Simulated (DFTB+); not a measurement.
## P$_{6}$H$_{6}$: geometry relaxation (part 1 of 3)

System: P$_{6}$H$_{6}$ (cyclo-(PH)6).
Method: DFTB2, R-SCC (DFTB+ 25.1).

The geometry comes from this level: GFN2-xTB.

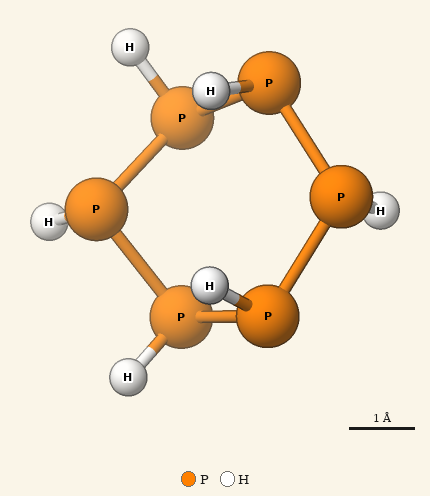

*The structure as given in the input (ball-and-stick view, seen at a tilt).*

Bond lengths as drawn: H–P 1.39 to 1.40 Å and P–P 2.18 to 2.20 Å.

### Input (dftb_in.hsd)
```
Geometry = GenFormat {
  12 C
  P H
     1  1      1.146460      1.467130     -0.524450
     2  1     -0.267550      1.877500      1.106990
     3  1     -2.092260      0.716010      0.774930
     4  1     -1.768740     -1.301240     -0.010090
     5  1     -0.130200     -1.248130     -1.474640
     6  1      1.564670     -0.656040     -0.231730
     7  2      2.216570      1.885020      0.268390
     8  2      0.225750      0.960100      2.046320
     9  2     -2.405420      1.295760     -0.454020
    10  2     -1.028160     -1.690710      1.115810
    11  2      0.096250     -2.614670     -1.302490
    12  2      2.442640     -0.690740     -1.315020
}
Driver = GeometryOptimisation {
  Optimiser = LBFGS {}
  MaxSteps = 100
  Convergence = {
    GradElem = 0.001
  }
  AppendGeometries = Yes
}
Hamiltonian = DFTB {
  SCC = Yes
  SlaterKosterFiles = Type2FileNames {
    Prefix = "slakos/"
    Separator = ""
    Suffix = ".spl"
    LowerCaseTypeName = Yes
  }
  MaxAngularMomentum = {
    P = "d"
    H = "s"
  }
  Filling = Fermi {
    Temperature [K] = 300
  }
}
Analysis = {
  PrintForces = Yes
}
Options = {
  WriteResultsTag = Yes
}
ParserOptions = {
  ParserVersion = 14
}
```

Run as:
```bash
dftb+ > dftb.out
```

### The program's output
```
|  DFTB+ development version (commit: a23bfb2)

Reading input file 'dftb_in.hsd'
Parser version: 14

--------------------------------------------------------------------------------
Reading SK-files:
./slakos/pp.spl
./slakos/ph.spl
./slakos/hh.spl
Done.

Processed input in HSD format written to 'dftb_pin.hsd'

Starting initialization...
--------------------------------------------------------------------------------
OpenMP threads:              1
Chosen random seed:          15082029
Current stacksize:           unlimited
Mode:                        Geometry optimisation relaxation
Self consistent charges:     Yes
SCC-tolerance:                 0.100000E-04
Max. scc iterations:                    100
Shell resolved Hubbard:      No
Spin polarisation:           No
Nr. of up electrons:            18.000000
Nr. of down electrons:          18.000000
Periodic boundaries:         No
Electronic solver:           Relatively robust
Mixer:                       Broyden mixer
Mixing parameter:                  0.200000
Nr. of chrg. vec. in memory:            100
Max. SCC-cycles:                        100
Max. nr. of geometry steps:             100
Electronic temperature:              0.950045E-03 H      0.258520E-01 eV
Initial charges:             Set automatically (system chrg:   0.000E+00)
Included shells:             P:  s, p, d
                             H:  s
Extra options:
                             Mulliken analysis
                             Force calculation
Force type                   original

--------------------------------------------------------------------------------

***  Geometry step: 0

 iSCC Total electronic   Diff electronic      SCC error
    1   -0.13188444E+02    0.00000000E+00    0.80934658E-01
    2   -0.13189305E+02   -0.13188444E+02    0.45793765E-01
    3   -0.13189778E+02   -0.86138120E-03    0.18440955E-01
    4   -0.13189802E+02   -0.47263844E-03    0.17619803E-02
    5   -0.13189802E+02   -0.24002135E-04    0.63397822E-03
    6   -0.13189802E+02   -0.22973630E-06    0.10673079E-03
    7   -0.13189802E+02   -0.30391334E-07    0.14649947E-04
    8   -0.13189802E+02   -0.32235512E-08    0.31445264E-05

Total Energy:                      -13.0562138819 H         -355.2777 eV
Extrapolated to 0K:                -13.0562138819 H         -355.2777 eV
Total Mermin free energy:          -13.0562138819 H         -355.2777 eV
Force related energy:              -13.0562138819 H         -355.2777 eV

total energy  -1.3056214E+01 H       energy change -1.3056214E+01 H
gradient norm  5.9157603E-02 H/a0    max. gradient  1.7600865E-02 H/a0
step length    0.0000000E+00 a0      max. step      0.0000000E+00 a0

--------------------------------------------------------------------------------

***  Geometry step: 1

 iSCC Total electronic   Diff electronic      SCC error
    1   -0.13181767E+02    0.00000000E+00    0.27585475E-02
    2   -0.13181767E+02    0.80356730E-02    0.21190530E-02
    3   -0.13181768E+02   -0.92094251E-06    0.41438573E-03
    4   -0.13181768E+02   -0.62188212E-06    0.56751780E-04
    5   -0.13181768E+02   -0.11179914E-07    0.81255049E-05

Total Energy:                      -13.0593052576 H         -355.3618 eV
Extrapolated to 0K:                -13.0593052576 H         -355.3618 eV
Total Mermin free energy:          -13.0593052576 H         -355.3618 eV
Force related energy:              -13.0593052576 H         -355.3618 eV

total energy  -1.3059305E+01 H       energy change -3.0913757E-03 H
gradient norm  4.6300358E-02 H/a0    max. gradient  1.4147873E-02 H/a0
step length    5.9157603E-02 a0      max. step      1.7600865E-02 a0

--------------------------------------------------------------------------------

***  Geometry step: 2

 iSCC Total electronic   Diff electronic      SCC error
    1   -0.13154915E+02    0.00000000E+00    0.77467158E-02
    2   -0.13154923E+02    0.26852853E-01    0.55828920E-02
    3   -0.13154928E+02   -0.82262396E-05    0.14075819E-02
    4   -0.13154928E+02   -0.47226676E-05    0.15600999E-03
    5   -0.13154928E+02   -0.15933681E-06    0.45214719E-04
    6   -0.13154928E+02   -0.18131505E-08    0.10800711E-04
    7   -0.13154928E+02   -0.15735324E-09    0.70323548E-06

Total Energy:                      -13.0653731669 H         -355.5269 eV
Extrapolated to 0K:                -13.0653731669 H         -355.5269 eV
Total Mermin free energy:          -13.0653731669 H         -355.5269 eV
Force related energy:              -13.0653731669 H         -355.5269 eV

total energy  -1.3065373E+01 H       energy change -6.0679093E-03 H
gradient norm  2.9569393E-02 H/a0    max. gradient  1.1837709E-02 H/a0
step length    2.2392871E-01 a0      max. step      6.7923799E-02 a0

--------------------------------------------------------------------------------

***  Geometry step: 3

 iSCC Total electronic   Diff electronic      SCC error
    1   -0.13149505E+02    0.00000000E+00    0.20126207E-02
    2   -0.13149506E+02    0.54234353E-02    0.72166350E-03
    3   -0.13149506E+02   -0.58057777E-06    0.22696500E-03
    4   -0.13149506E+02   -0.12060484E-06    0.24224595E-04
    5   -0.13149506E+02   -0.32671128E-08    0.25255947E-05

Total Energy:                      -13.0666280924 H         -355.5610 eV
Extrapolated to 0K:                -13.0666280924 H         -355.5610 eV
Total Mermin free energy:          -13.0666280924 H         -355.5610 eV
Force related energy:              -13.0666280924 H         -355.5610 eV

total energy  -1.3066628E+01 H       energy change -1.2549255E-03 H
gradient norm  2.9347767E-02 H/a0    max. gradient  1.4045537E-02 H/a0
step length    8.1505667E-02 a0      max. step      2.5856854E-02 a0

--------------------------------------------------------------------------------

***  Geometry step: 4

 iSCC Total electronic   Diff electronic      SCC error
    1   -0.13144281E+02    0.00000000E+00    0.51430421E-02
    2   -0.13144287E+02    0.52241639E-02    0.30362988E-02
    3   -0.13144288E+02   -0.53876928E-05    0.11005502E-02
    4   -0.13144289E+02   -0.15988456E-05    0.92589549E-04
    5   -0.13144289E+02   -0.12280140E-06    0.23598893E-04
    6   -0.13144289E+02   -0.90091667E-09    0.10180366E-04
    7   -0.13144289E+02   -0.60911276E-10    0.80937159E-06

Total Energy:                      -13.0687790761 H         -355.6196 eV
Extrapolated to 0K:                -13.0687790761 H         -355.6196 eV
Total Mermin free energy:          -13.0687790761 H         -355.6196 eV
Force related energy:              -13.0687790761 H         -355.6196 eV

total energy  -1.3068779E+01 H       energy change -2.1509837E-03 H
gradient norm  2.5943077E-02 H/a0    max. gradient  1.3449160E-02 H/a0
step length    1.7320375E-01 a0      max. step      5.4385034E-02 a0

--------------------------------------------------------------------------------

***  Geometry step: 5

 iSCC Total electronic   Diff electronic      SCC error
    1   -0.13145767E+02    0.00000000E+00    0.60482299E-02
    2   -0.13145772E+02   -0.14785365E-02    0.37336411E-02
    3   -0.13145774E+02   -0.51160030E-05    0.12096660E-02
    4   -0.13145774E+02   -0.18198901E-05    0.93559222E-04
    5   -0.13145774E+02   -0.14310188E-06    0.27962279E-04
    6   -0.13145774E+02   -0.92700070E-09    0.98029841E-05

Total Energy:                      -13.0700328701 H         -355.6537 eV
Extrapolated to 0K:                -13.0700328701 H         -355.6537 eV
Total Mermin free energy:          -13.0700328701 H         -355.6537 eV
Force related energy:              -13.0700328701 H         -355.6537 eV

total energy  -1.3070033E+01 H       energy change -1.2537940E-03 H
gradient norm  2.2266861E-02 H/a0    max. gradient  9.3209478E-03 H/a0
step length    1.2303629E-01 a0      max. step      3.9093123E-02 a0

--------------------------------------------------------------------------------

***  Geometry step: 6

 iSCC Total electronic   Diff electronic      SCC error
    1   -0.13150581E+02    0.00000000E+00    0.56876226E-02
    2   -0.13150586E+02   -0.48070977E-02    0.34049563E-02
    3   -0.13150588E+02   -0.48057525E-05    0.99650544E-03
    4   -0.13150588E+02   -0.15085705E-05    0.79736596E-04
    5   -0.13150588E+02   -0.12046712E-06    0.23638539E-04
    6   -0.13150588E+02   -0.69272943E-09    0.76329504E-05

Total Energy:                      -13.0710174322 H         -355.6805 eV
Extrapolated to 0K:                -13.0710174322 H         -355.6805 eV
Total Mermin free energy:          -13.0710174322 H         -355.6805 eV
Force related energy:              -13.0710174322 H         -355.6805 eV

total energy  -1.3071017E+01 H       energy change -9.8456208E-04 H
gradient norm  2.0503274E-02 H/a0    max. gradient  7.2737373E-03 H/a0
step length    1.0673634E-01 a0      max. step      4.5125467E-02 a0

--------------------------------------------------------------------------------

***  Geometry step: 7

 iSCC Total electronic   Diff electronic      SCC error
    1   -0.13155526E+02    0.00000000E+00    0.42631808E-02
    2   -0.13155529E+02   -0.49385430E-02    0.17048371E-02
    3   -0.13155530E+02   -0.29876568E-05    0.39287465E-03
    4   -0.13155530E+02   -0.62784036E-06    0.38802597E-04
    5   -0.13155530E+02   -0.21854149E-07    0.89033124E-05

Total Energy:                      -13.0717637841 H         -355.7008 eV
Extrapolated to 0K:                -13.0717637841 H         -355.7008 eV
Total Mermin free energy:          -13.0717637841 H         -355.7008 eV
Force related energy:              -13.0717637841 H         -355.7008 eV

total energy  -1.3071764E+01 H       energy change -7.4635191E-04 H
gradient norm  1.7317980E-02 H/a0    max. gradient  5.8981300E-03 H/a0
step length    8.8339794E-02 a0      max. step      3.9650302E-02 a0

--------------------------------------------------------------------------------

***  Geometry step: 8

 iSCC Total electronic   Diff electronic      SCC error
    1   -0.13158079E+02    0.00000000E+00    0.36004814E-02
    2   -0.13158081E+02   -0.25490968E-02    0.15858699E-02
    3   -0.13158081E+02   -0.16857773E-05    0.48295592E-03
    4   -0.13158081E+02   -0.39059187E-06    0.23657029E-04
    5   -0.13158081E+02   -0.18906601E-07    0.67942581E-05

Total Energy:                      -13.0722059124 H         -355.7128 eV
Extrapolated to 0K:                -13.0722059124 H         -355.7128 eV
Total Mermin free energy:          -13.0722059124 H         -355.7128 eV
Force related energy:              -13.0722059124 H         -355.7128 eV

total energy  -1.3072206E+01 H       energy change -4.4212831E-04 H
gradient norm  1.1009676E-02 H/a0    max. gradient  4.4402951E-03 H/a0
step length    6.5202643E-02 a0      max. step      2.4254847E-02 a0

--------------------------------------------------------------------------------

***  Geometry step: 9

 iSCC Total electronic   Diff electronic      SCC error
    1   -0.13157707E+02    0.00000000E+00    0.18804984E-02
    2   -0.13157707E+02    0.37416612E-03    0.11086317E-02
    3   -0.13157708E+02   -0.52567258E-06    0.43415029E-03
    4   -0.13157708E+02   -0.27635235E-06    0.37677500E-04
    5   -0.13157708E+02   -0.11602934E-07    0.50201411E-05

Total Energy:                      -13.0723610391 H         -355.7170 eV
Extrapolated to 0K:                -13.0723610391 H         -355.7170 eV
Total Mermin free energy:          -13.0723610391 H         -355.7170 eV
Force related energy:              -13.0723610391 H         -355.7170 eV

total energy  -1.3072361E+01 H       energy change -1.5512670E-04 H
gradient norm  7.3398587E-03 H/a0    max. gradient  3.1324886E-03 H/a0
step length    2.7037157E-02 a0      max. step      9.5177365E-03 a0

--------------------------------------------------------------------------------

***  Geometry step: 10

 iSCC Total electronic   Diff electronic      SCC error
    1   -0.13156648E+02    0.00000000E+00    0.13367049E-02
    2   -0.13156649E+02    0.10593925E-02    0.82319473E-03
    3   -0.13156649E+02   -0.25627537E-06    0.29563608E-03
    4   -0.13156649E+02   -0.15215744E-06    0.25778727E-04
    5   -0.13156649E+02   -0.39149644E-08    0.17276651E-05

Total Energy:                      -13.0724513457 H         -355.7195 eV
Extrapolated to 0K:                -13.0724513457 H         -355.7195 eV
Total Mermin free energy:          -13.0724513457 H         -355.7195 eV
Force related energy:              -13.0724513457 H         -355.7195 eV

total energy  -1.3072451E+01 H       energy change -9.0306624E-05 H
gradient norm  6.7113316E-03 H/a0    max. gradient  2.2130445E-03 H/a0
step length    1.9971022E-02 a0      max. step      8.5654640E-03 a0

--------------------------------------------------------------------------------

***  Geometry step: 11

 iSCC Total electronic   Diff electronic      SCC error
    1   -0.13155823E+02    0.00000000E+00    0.10113878E-02
    2   -0.13155823E+02    0.82597596E-03    0.54152385E-03
    3   -0.13155823E+02   -0.14449662E-06    0.24157635E-03
    4   -0.13155823E+02   -0.63104023E-07    0.14171828E-04
    5   -0.13155823E+02   -0.35360941E-08    0.37037538E-05

Total Energy:                      -13.0725379878 H         -355.7219 eV
Extrapolated to 0K:                -13.0725379878 H         -355.7219 eV
Total Mermin free energy:          -13.0725379878 H         -355.7219 eV
Force related energy:              -13.0725379878 H         -355.7219 eV

total energy  -1.3072538E+01 H       energy change -8.6642098E-05 H
gradient norm  7.2284790E-03 H/a0    max. gradient  2.5006501E-03 H/a0
step length    2.4630689E-02 a0      max. step      1.0116004E-02 a0

--------------------------------------------------------------------------------

***  Geometry step: 12

 iSCC Total electronic   Diff electronic      SCC error
    1   -0.13155657E+02    0.00000000E+00    0.18258086E-02
    2   -0.13155657E+02    0.16618076E-03    0.80618500E-03
    3   -0.13155657E+02   -0.19271459E-06    0.11374205E-03
    4   -0.13155657E+02   -0.43975678E-07    0.17210327E-04
    5   -0.13155657E+02   -0.78928686E-09    0.16161152E-05

Total Energy:                      -13.0726485511 H         -355.7249 eV
Extrapolated to 0K:                -13.0726485511 H         -355.7249 eV
Total Mermin free energy:          -13.0726485511 H         -355.7249 eV
Force related energy:              -13.0726485511 H         -355.7249 eV

total energy  -1.3072649E+01 H       energy change -1.1056334E-04 H
gradient norm  7.3830473E-03 H/a0    max. gradient  2.3718643E-03 H/a0
step length    3.9273324E-02 a0      max. step      1.5319357E-02 a0

--------------------------------------------------------------------------------

***  Geometry step: 13

 iSCC Total electronic   Diff electronic      SCC error
    1   -0.13156607E+02    0.00000000E+00    0.26039427E-02
    2   -0.13156608E+02   -0.95020527E-03    0.12215833E-02
    3   -0.13156608E+02   -0.36167922E-06    0.16079181E-03
    4   -0.13156608E+02   -0.10160372E-06    0.26408936E-04
    5   -0.13156608E+02   -0.51928222E-08    0.50778372E-05

Total Energy:                      -13.0727479632 H         -355.7276 eV
Extrapolated to 0K:                -13.0727479632 H         -355.7276 eV
Total Mermin free energy:          -13.0727479632 H         -355.7276 eV
Force related energy:              -13.0727479632 H         -355.7276 eV

total energy  -1.3072748E+01 H       energy change -9.9412024E-05 H
gradient norm  6.3217245E-03 H/a0    max. gradient  2.5842337E-03 H/a0
step length    4.3457880E-02 a0      max. step      1.5802881E-02 a0

--------------------------------------------------------------------------------

***  Geometry step: 14

 iSCC Total electronic   Diff electronic      SCC error
    1   -0.13158064E+02    0.00000000E+00    0.24951164E-02
    2   -0.13158065E+02   -0.14565377E-02    0.11735586E-02
    3   -0.13158065E+02   -0.43734960E-06    0.27314750E-03
    4   -0.13158065E+02   -0.14220833E-06    0.24973127E-04
    5   -0.13158065E+02   -0.87853369E-08    0.65010492E-05

Total Energy:                      -13.0728151966 H         -355.7294 eV
Extrapolated to 0K:                -13.0728151966 H         -355.7294 eV
Total Mermin free energy:          -13.0728151966 H         -355.7294 eV
Force related energy:              -13.0728151966 H         -355.7294 eV

total energy  -1.3072815E+01 H       energy change -6.7233425E-05 H
gradient norm  5.3500214E-03 H/a0    max. gradient  2.4889486E-03 H/a0
step length    3.3443335E-02 a0      max. step      1.3249825E-02 a0

--------------------------------------------------------------------------------

***  Geometry step: 15

 iSCC Total electronic   Diff electronic      SCC error
    1   -0.13159218E+02    0.00000000E+00    0.21501423E-02
    2   -0.13159218E+02   -0.11530150E-02    0.95851499E-03
    3   -0.13159218E+02   -0.39227743E-06    0.25407309E-03
    4   -0.13159218E+02   -0.10408939E-06    0.21463589E-04
    5   -0.13159218E+02   -0.51670259E-08    0.35914695E-05

Total Energy:                      -13.0728651457 H         -355.7308 eV
Extrapolated to 0K:                -13.0728651457 H         -355.7308 eV
Total Mermin free energy:          -13.0728651457 H         -355.7308 eV
Force related energy:              -13.0728651457 H         -355.7308 eV
```

Cost: the DFTB+ run behind this (12 atoms in its input) took 0.32 s on one thread of AMD EPYC 9R45 (Zen 5). The host was shared with other jobs, which can slow a run.
